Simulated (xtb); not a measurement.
## Run report: C3H3CuO, molecular dynamics

C3H3CuO (Cu(CO)(vinyl)), SMILES C=[CH][Cu]<-[C-]#[O+], computed with GFN1-xTB (xtb 6.7.1 later snapshot).

The starting geometry was optimised with GFN1-xTB.

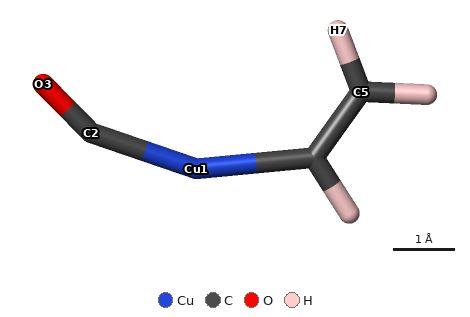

**Figure 1.** The starting structure (stick view, seen on its broad side; atoms are numbered from 1 in the order of the input). Sticks mark near contacts. Bond lengths as drawn: C–C 1.34 Å, C–Cu 1.85 to 1.95 Å, C–H 1.08 to 1.10 Å and C–O 1.13 Å.

### Input file (input.xyz)
```
8

Cu    -0.15323    -0.89608     1.02619
C     -0.11044    -0.51634     2.83594
O     -0.01084     0.17723     3.72574
C     -0.07288    -0.48679    -0.88051
C      0.12681     0.67352    -1.51640
H     -0.20894    -1.31983    -1.58412
H      0.28260     1.61722    -1.00455
H      0.14692     0.75105    -2.60229
```

### File xcontrol
```
$chrg 0
$spin 0
$md
   temp=300
   time=0.2
   step=1
   dump=20
   hmass=1
   shake=0
   nvt=false
$end
```

Run as:
```bash
xtb input.xyz --md -I xcontrol --gfn 1 > input.out
```

### What the program printed
```
* xtb version 6.7.1
   ID    Z sym.   atoms
    1   29 Cu     1
    2    6 C      2, 4, 5
    3    8 O      3
    4    1 H      6-8

           -------------------------------------------------
          |                Calculation Setup                |
           -------------------------------------------------

          program call               : xtb input.xyz --md -I xcontrol --gfn 1
          coordinate file            : input.xyz
          omp threads                :                     1

           -------------------------------------------------
          |                 G F N 1 - x T B                 |
           -------------------------------------------------

      * Hamiltonian:
        H0-scaling (s, p, d)           1.850000    2.250000    2.000000
        zeta-weighting                 0.000000
      * Dispersion:
        s8                             2.400000
        a1                             0.630000
        a2                             5.000000
        s9                             0.000000
      * Repulsion:
        kExp                           1.500000
        rExp                           1.000000
      * Coulomb:
        alpha                          2.000000
        third order                    atomic
        anisotropic                    false
      * Halogen bond correction:
        rad-scale                      1.300000
        damping                        0.440000

          ...................................................
          :                      SETUP                      :
          :.................................................:
          :  # basis functions                  32          :
          :  # atomic orbitals                  31          :
          :  # shells                           17          :
          :  # electrons                        32          :
          :  # halogen bonds                     0          :
          :  max. iterations                   250          :
          :  Hamiltonian                  GFN1-xTB          :
          :  restarted?                      false          :
          :  GBSA solvation                  false          :
          :  PC potential                    false          :
          :  electronic temp.          300.0000000     K    :
          :  accuracy                    1.0000000          :
          :  -> integral cutoff          0.2500000E+02      :
          :  -> integral neglect         0.1000000E-07      :
          :  -> SCF convergence          0.1000000E-05 Eh   :
          :  -> wf. convergence          0.2000000E-04 e    :
          :  Broyden damping             0.4000000          :
          :  net charge                          0          :
          :  unpaired electrons                  0          :
          ...................................................

 iter      E             dE          RMSdq      gap      omega  full diag
   1    -17.0972736 -0.170973E+02  0.995E+00    3.78       0.0  T
   2    -17.2024985 -0.105225E+00  0.574E+00    1.91       1.0  T
   3    -17.1991348  0.336371E-02  0.196E+00    1.69       1.0  T
   4    -17.2086128 -0.947800E-02  0.361E-01    1.63       1.0  T
   5    -17.2090200 -0.407180E-03  0.128E-01    1.81       1.0  T
   6    -17.2091407 -0.120662E-03  0.485E-02    1.70       1.0  T
   7    -17.2091693 -0.286201E-04  0.180E-02    1.75       2.0  T
   8    -17.2091725 -0.327108E-05  0.263E-03    1.74      13.4  T
   9    -17.2091726 -0.683630E-07  0.106E-03    1.74      33.3  T
  10    -17.2091726 -0.860872E-08  0.349E-04    1.74     101.2  T
  11    -17.2091726 -0.105642E-08  0.199E-05    1.74    1777.9  T
  12    -17.2091726 -0.116884E-11  0.799E-07    1.74   44268.6  T

   *** convergence criteria satisfied after 12 iterations ***

         #    Occupation            Energy/Eh            Energy/eV
      -------------------------------------------------------------
         1        2.0000           -0.8862968             -24.1174
       ...           ...                  ...                  ...
        10        2.0000           -0.4439493             -12.0805
        11        2.0000           -0.4435353             -12.0692
        12        2.0000           -0.4369478             -11.8900
        13        2.0000           -0.4367867             -11.8856
        14        2.0000           -0.4324148             -11.7666
        15        2.0000           -0.4248042             -11.5595
        16        2.0000           -0.4015281             -10.9261 (HOMO)
        17                         -0.3376010              -9.1866 (LUMO)
        18                         -0.3299338              -8.9780
        19                         -0.2368632              -6.4454
        20                         -0.1810305              -4.9261
        21                         -0.1024531              -2.7879
       ...                                ...                  ...
        31                          0.9367584              25.4905
      -------------------------------------------------------------
                  HL-Gap            0.0639271 Eh            1.7395 eV
             Fermi-level           -0.3695645 Eh          -10.0564 eV

 SCC (total)                   0 d,  0 h,  0 min,  0.005 sec
 SCC setup                      ...        0 min,  0.000 sec (  1.346%)
 Dispersion                     ...        0 min,  0.000 sec (  0.642%)
 classical contributions        ...        0 min,  0.000 sec (  0.126%)
 integral evaluation            ...        0 min,  0.001 sec ( 20.986%)
 iterations                     ...        0 min,  0.002 sec ( 40.885%)
 molecular gradient             ...        0 min,  0.002 sec ( 33.377%)
 printout                       ...        0 min,  0.000 sec (  2.428%)

         :::::::::::::::::::::::::::::::::::::::::::::::::::::
         ::                     SUMMARY                     ::
         :::::::::::::::::::::::::::::::::::::::::::::::::::::
         :: total energy             -17.030021524501 Eh    ::
         :: gradient norm              0.000113447901 Eh/a0 ::
         :: HOMO-LUMO gap              1.739544920245 eV    ::
         ::.................................................::
         :: SCC energy               -17.209172624040 Eh    ::
         :: -> electrostatic           0.028063515738 Eh    ::
         :: repulsion energy           0.181442600877 Eh    ::
         :: dispersion energy         -0.002291501338 Eh    ::
         :: halogen bond corr.         0.000000000000 Eh    ::
         :: add. restraining           0.000000000000 Eh    ::
         :: total charge               0.000000000000 e     ::
         :::::::::::::::::::::::::::::::::::::::::::::::::::::

           -------------------------------------------------
          |                Property Printout                |
           -------------------------------------------------

    * Orbital Energies and Occupations

         #    Occupation            Energy/Eh            Energy/eV
      -------------------------------------------------------------
         1        2.0000           -0.8862968             -24.1174
       ...           ...                  ...                  ...
         4        2.0000           -0.6777999             -18.4439
         5        2.0000           -0.6186891             -16.8354
         6        2.0000           -0.5676937             -15.4477
         7        2.0000           -0.5590599             -15.2128
         8        2.0000           -0.5278387             -14.3632
         9        2.0000           -0.4851611             -13.2019
        10        2.0000           -0.4439493             -12.0805
        11        2.0000           -0.4435353             -12.0692
        12        2.0000           -0.4369478             -11.8900
        13        2.0000           -0.4367867             -11.8856
        14        2.0000           -0.4324148             -11.7666
        15        2.0000           -0.4248042             -11.5595
        16        2.0000           -0.4015281             -10.9261 (HOMO)
        17                         -0.3376010              -9.1866 (LUMO)
        18                         -0.3299338              -8.9780
        19                         -0.2368632              -6.4454
        20                         -0.1810305              -4.9261
        21                         -0.1024531              -2.7879
        22                         -0.0945219              -2.5721
        23                         -0.0627196              -1.7067
        24                         -0.0425166              -1.1569
        25                          0.0563110               1.5323
        26                          0.2493574               6.7854
        27                          0.3326302               9.0513
       ...                                ...                  ...
        31                          0.9367584              25.4905
      -------------------------------------------------------------
                  HL-Gap            0.0639271 Eh            1.7395 eV
             Fermi-level           -0.3695645 Eh          -10.0564 eV

  Mulliken/CM5 charges         n(s)   n(p)   n(d)
     1      0.05564  0.17138   0.732  0.540  9.672
     2      0.38140  0.36555   1.331  2.287  0.000
     3     -0.26891 -0.31916   1.724  4.545  0.000
     4     -0.19120 -0.29179   1.110  3.081  0.000
     5     -0.03039 -0.13493   1.049  2.981  0.000
     6      0.02685  0.07873   0.973  0.000  0.000
     7      0.01035  0.06242   0.990  0.000  0.000
     8      0.01627  0.06782   0.984  0.000  0.000

Wiberg/Mayer (AO) data.
largest (>0.10) Wiberg bond orders for each atom

 ---------------------------------------------------------------------------
     #   Z sym  total        # sym  WBO       # sym  WBO       # sym  WBO
 ---------------------------------------------------------------------------
     1  29      2.167 --     4      0.955     2      0.927     3      0.135
     2   6      3.261 --     3      2.263     1      0.927
     3   8      2.428 --     2      2.263     1      0.135
     4   6      3.911 --     5      1.929     1      0.955     6      0.950
     5   6      3.997 --     4      1.929     7      0.979     8      0.972
     6   1      1.014 --     4      0.950
     7   1      1.013 --     5      0.979
     8   1      1.004 --     5      0.972
 ---------------------------------------------------------------------------

Topologies differ in total number of bonds
Writing topology from bond orders to xtbtopo.mol

 dipole moment from electron density (au)
     X       Y       Z
  -0.1024  -0.6138   0.6756  total (Debye):    2.335

           -------------------------------------------------
          | TOTAL ENERGY              -17.030021524501 Eh   |
          | GRADIENT NORM               0.000113447901 Eh/α |
          | HOMO-LUMO GAP               1.739544920245 eV   |
           -------------------------------------------------
           -------------------------------------------------
          |               Molecular Dynamics                |
           -------------------------------------------------
 trajectories on xtb.trj or xtb.trj.<n>

 MD time /ps        :    0.20
 dt /fs             :    1.00
 SCC accuracy       :    2.00
 temperature /K     :  300.00
 max steps          :   200
 block length (av.) :  5000
 dumpstep(trj) /fs  :   20.00    20
 dumpstep(coords)/fs: 1000.00  1000
 H atoms mass (amu) :     1
 # deg. of freedom  :    24
 SHAKE off
         time (ps)    <Epot>      Ekin   <T>   T     Etot       error
      0    0.00      0.00000   0.0485    0.    0.   -16.98157   -0.0000
 average properties
 Epot               :  -16.924427111262492
 Epot (accurate SCC):  -17.014461298758356
 Ekin               :   1.9651847965239881E-002
 Etot               :  -16.904775263297253
 T                  :   517.13071898260750
 normal exit of md()

------------------------------------------------------------------------
------------------------------------------------------------------------
 total:
 *  cpu-time:     0 d,  0 h,  0 min,  0.681 sec
 * ratio c/w:     1.000 speedup
 SCF:
 *  cpu-time:     0 d,  0 h,  0 min,  0.005 sec
 * ratio c/w:     1.000 speedup
 MD:
 *  cpu-time:     0 d,  0 h,  0 min,  0.672 sec
 * ratio c/w:     1.000 speedup
```

### Trajectory as extended XYZ (Å, eV, eV/Å), 10 frames, from step=0 to step=9
```
8
Properties=species:S:1:pos:R:3 step=0 time_fs=0.0 energy=-463.41049
Cu   -0.1532   -0.8961    1.0262
C    -0.1104   -0.5163    2.8359
O    -0.0108    0.1772    3.7257
C    -0.0729   -0.4868   -0.8805
C     0.1268    0.6735   -1.5164
H    -0.2089   -1.3198   -1.5841
H     0.2826    1.6172   -1.0046
H     0.1469    0.7510   -2.6023
8
Properties=species:S:1:pos:R:3 step=1 time_fs=20.0 energy=-462.63322
Cu   -0.1802   -0.9316    1.0331
C    -0.0098   -0.4356    2.7696
O    -0.0175    0.1948    3.7375
C    -0.0646   -0.3898   -0.8274
C     0.1343    0.7060   -1.5430
H     0.2221   -1.3512   -1.5087
H     0.2631    1.7863   -1.0094
H     0.2571    0.6057   -2.5253
8
Properties=species:S:1:pos:R:3 step=2 time_fs=40.0 energy=-462.65467
Cu   -0.2015   -0.9547    1.0295
C     0.0480   -0.4468    2.8280
O    -0.0152    0.2430    3.7295
C     0.0179   -0.3686   -0.8391
C     0.1547    0.7416   -1.5622
H    -0.0994   -1.3018   -1.4631
H    -0.3011    1.7452   -1.0079
H     0.5286    0.7496   -2.5409
8
Properties=species:S:1:pos:R:3 step=3 time_fs=60.0 energy=-462.80342
Cu   -0.2124   -0.9502    1.0333
C     0.0330   -0.5133    2.8843
O     0.0087    0.2810    3.6704
C     0.0387   -0.4288   -0.8922
C     0.1144    0.7719   -1.4973
H     0.4986   -1.1115   -1.4794
H     0.0743    1.8300   -1.0193
H     0.2818    0.7383   -2.6313
8
Properties=species:S:1:pos:R:3 step=4 time_fs=80.0 energy=-463.05192
Cu   -0.2101   -0.9293    1.0398
C    -0.0603   -0.5665    2.8367
O     0.0553    0.2836    3.5824
C     0.1466   -0.4650   -0.8325
C     0.0688    0.7554   -1.4367
H     0.1874   -1.3132   -1.5453
H    -0.1628    1.6058   -0.9048
H     0.3086    1.0653   -2.5574
8
Properties=species:S:1:pos:R:3 step=5 time_fs=100.0 energy=-462.73867
Cu   -0.2011   -0.9151    1.0302
C    -0.1843   -0.5655    2.8012
O     0.1161    0.2752    3.5228
C     0.1673   -0.5072   -0.7740
C     0.0422    0.7413   -1.3266
H     0.3847   -1.2866   -1.6818
H    -0.2177    1.5799   -0.8996
H     0.1812    0.9638   -2.4601
8
Properties=species:S:1:pos:R:3 step=6 time_fs=120.0 energy=-463.02275
Cu   -0.1998   -0.9278    1.0221
C    -0.2801   -0.4956    2.8328
O     0.1708    0.2717    3.5238
C     0.1754   -0.5240   -0.8234
C     0.0132    0.7399   -1.3061
H     0.7918   -1.1527   -1.5974
H    -0.1292    1.6130   -0.6297
H     0.1327    1.0379   -2.3504
8
Properties=species:S:1:pos:R:3 step=7 time_fs=140.0 energy=-462.67717
Cu   -0.2089   -0.9587    1.0258
C    -0.2980   -0.3820    2.8007
O     0.1969    0.2636    3.5690
C     0.2640   -0.4815   -0.8707
C     0.0286    0.7702   -1.3152
H     0.3439   -1.2083   -1.6216
H    -0.6424    1.4675   -0.5744
H     0.2162    1.0909   -2.2764
8
Properties=species:S:1:pos:R:3 step=8 time_fs=160.0 energy=-462.61044
Cu   -0.2191   -0.9882    1.0128
C    -0.2547   -0.2917    2.7358
O     0.2009    0.2672    3.6267
C     0.2391   -0.4493   -0.8247
C    -0.0115    0.7772   -1.3136
H     0.8119   -0.9918   -1.4654
H    -0.2465    1.7390   -0.5864
H     0.2003    0.8657   -2.3054
8
Properties=species:S:1:pos:R:3 step=9 time_fs=180.0 energy=-463.14728
Cu   -0.2312   -1.0028    1.0044
C    -0.1975   -0.2907    2.7311
O     0.1934    0.2905    3.6444
C     0.2519   -0.4057   -0.7575
C     0.0174    0.7972   -1.3381
H     0.7109   -1.1797   -1.4911
H    -0.5125    1.5296   -0.6869
H     0.2638    1.0396   -2.3883
```

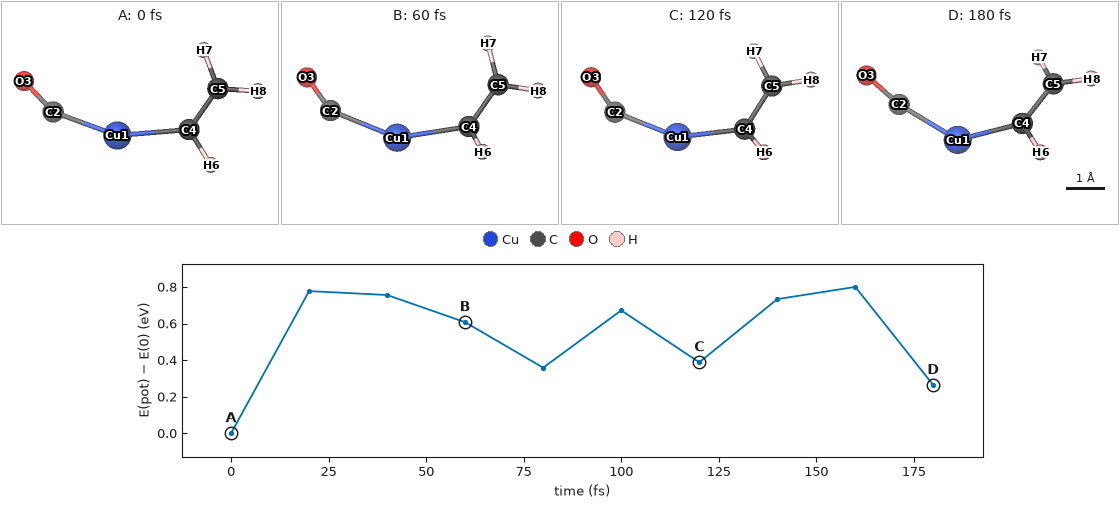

**Figure 2.** Frames of the molecular dynamics (ball-and-stick, seen at a tilt) above the curves, on which the letters mark them. The trajectory kept here has 10 frames over 180 fs. The potential energy ends 0.263 eV above its first value. After an unweighted best fit of the last frame on the first, the root-mean-square displacement is 0.33 Å.

### Summary

| quantity | value |
| --- | --- |
| outcome | finished |
| trajectory | 10 frames kept, 180 fs |
| electrons treated | 32 |
| potential energy (first step) | −17.030022 hartree |
| dispersion energy (first step) | −0.002292 hartree |
| basis functions (first step) | 32 |
| hardware | 1 thread of Arm Neoverse V2, 24 GiB of memory available, shared host |
| wall time | 0.69 s |
| peak memory | 0.073 GiB |

### Notes

Settings noted for this run: method = gfn1-xtb; task = md; geo = {"prev": "A"}; x = {"md_temperature": 300, "md_time": 0.2, "time_step": 1, "md_dump": 20, "hydrogen_mass": 1, "shake": 0, "nvt": "false"}. So short a trajectory is not equilibrated.
